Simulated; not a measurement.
# Infrared spectrum of AgCl from first principles

A single layer of AgCl with a square cell, 3.7 Å from its lowest to its highest nuclei, with a = 3.502 Å in the plane. Zone-centre modes computed with LDA by linear response (a plane-wave cutoff of 420 eV and 8 × 8 × 1 k-points). Each line is drawn with a width of 12 cm⁻¹, chosen for the plot; the lines are those of transverse modes.

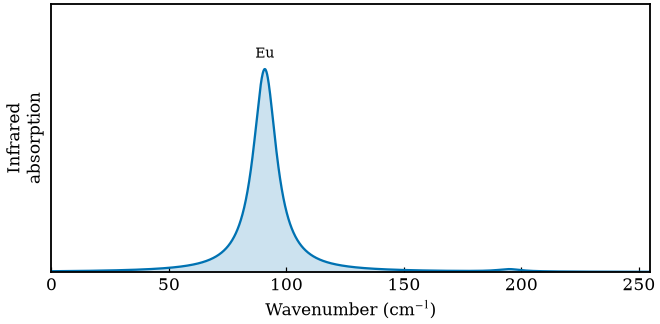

Of the 12 modes at the zone centre three are acoustic. The other 9 lie at six frequencies. In the infrared spectrum the Eu mode at 90.8 cm⁻¹ stands out. Away from the zone centre this structure has imaginary frequencies with LDA, so it isn't stable at this level.

| frequency (cm⁻¹) | modes | symmetry | infrared (strongest = 100) |
| --- | --- | --- | --- |
| 39.8 | 2 | Eg | 0 |
| 82.1 | 1 | A1g | 0 |
| 90.8 | 2 | Eu | 100 |
| 134.9 | 2 | Eg | 0 |
| 194.8 | 1 | A2u | 1.1 |
| 209.6 | 1 | A1g | 0 |

Run time: 63 s on 8 threads of Arm Neoverse V1, shared host (DFPT phonons, LDA, AgCl, 4 atoms, k-mesh 8×8×1, cutoff 420 eV).
